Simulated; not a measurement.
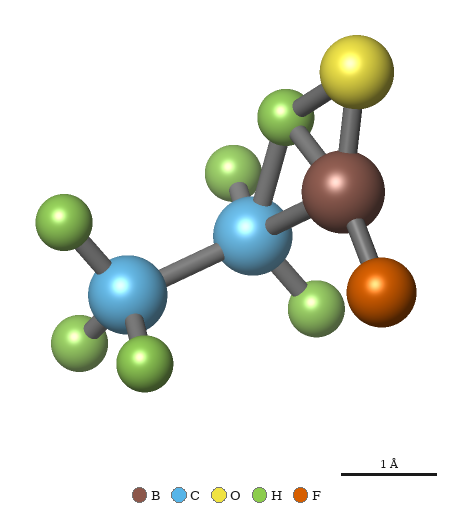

Starting structure of C₂H₆BFO. Style: ball-and-stick. Shown from a free direction.

The reaction that was planned forms C2–H5 and breaks B1–C2, O4–H5 (atoms numbered from 1 in input order).

Theory: RKS PBE0-D4/def2-SVP.

Input
```yaml
crystal:
  periodic: [false, false, false]
  atoms:
    - {symbol: B, position_ang: [-0.398500, -0.173000, 1.427100]}
    - {symbol: C, position_ang: [0.633100, 0.114900, -0.013100]}
    - {symbol: C, position_ang: [-0.218200, -0.114800, -1.263800]}
    - {symbol: O, position_ang: [-0.649200, 0.871700, 2.120300]}
    - {symbol: H, position_ang: [0.096300, 0.974600, 0.968500]}
    - {symbol: F, position_ang: [-0.762500, -1.449700, 1.542400]}
    - {symbol: H, position_ang: [1.339600, -0.704800, 0.128400]}
    - {symbol: H, position_ang: [1.261800, 1.002700, -0.169000]}
    - {symbol: H, position_ang: [-0.920900, 0.702600, -1.410200]}
    - {symbol: H, position_ang: [0.405800, -0.187400, -2.154100]}
    - {symbol: H, position_ang: [-0.787200, -1.036900, -1.176500]}
basis:
  gaussian: {orbitals: def2-SVP}
hamiltonian: {xc: pbe0, dispersion: d4}
relax: {f_tol: 0.04, max_steps: 150, escape_saddle: false, constraints: [{distance: [1, 4]}, {distance: [0, 1]}, {distance: [3, 4]}]}
```

Command:
```bash
dft run in.yaml --threads 4 --pin off --events-out ev --progress --plain --max-ram 9574MiB
```

Question: Where does the constrained relaxation end?

Answer: Over 5 accepted moves (6 points after the start) the energy falls by 0.077 eV. The largest force component left free by the constraints goes from 1.1 to 0.031 eV/Å. The line search rejected the trial step at point 3 of the run, counted from 0. The atom that moves furthest after the best rigid fit is F6 (0.22 Å). Largest moves by element: F 0.22 Å, O 0.16 Å, H 0.15 Å, C 0.04 Å, B 0.03 Å. Some distances before and after: B1–H5 1.331 → 1.397 Å, C2–H8 1.099 → 1.116 Å, B1–O4 1.279 → 1.292 Å, C2–H7 1.091 → 1.102 Å. Among the angles between lasting bonds that change: B1–C2–H8 124.9° → 120.0°, C3–C2–H7 110.7° → 113.8°, C2–B1–O4 114.6° → 112.0°. Cost: 9.6 s on 4 threads of Arm Neoverse V2, with other jobs on the host.

Final geometry:

```xyz
11

B    -0.4283   -0.1755    1.4232
C     0.6016    0.1061   -0.0195
C    -0.2165   -0.1532   -1.2767
O    -0.4958    0.8695    2.1803
H     0.2367    0.9858    1.0215
F    -0.9576   -1.3907    1.4509
H     1.3974   -0.6368    0.1541
H     1.1636    1.0638   -0.1258
H    -0.9928    0.6146   -1.4144
H     0.4128   -0.1559   -2.1796
H    -0.7209   -1.1280   -1.2140
```

After the run, drawn alike:

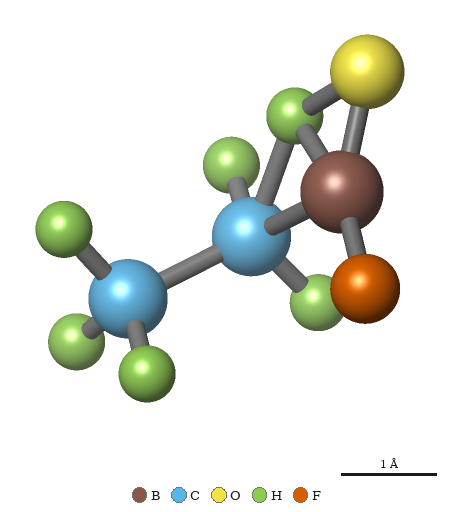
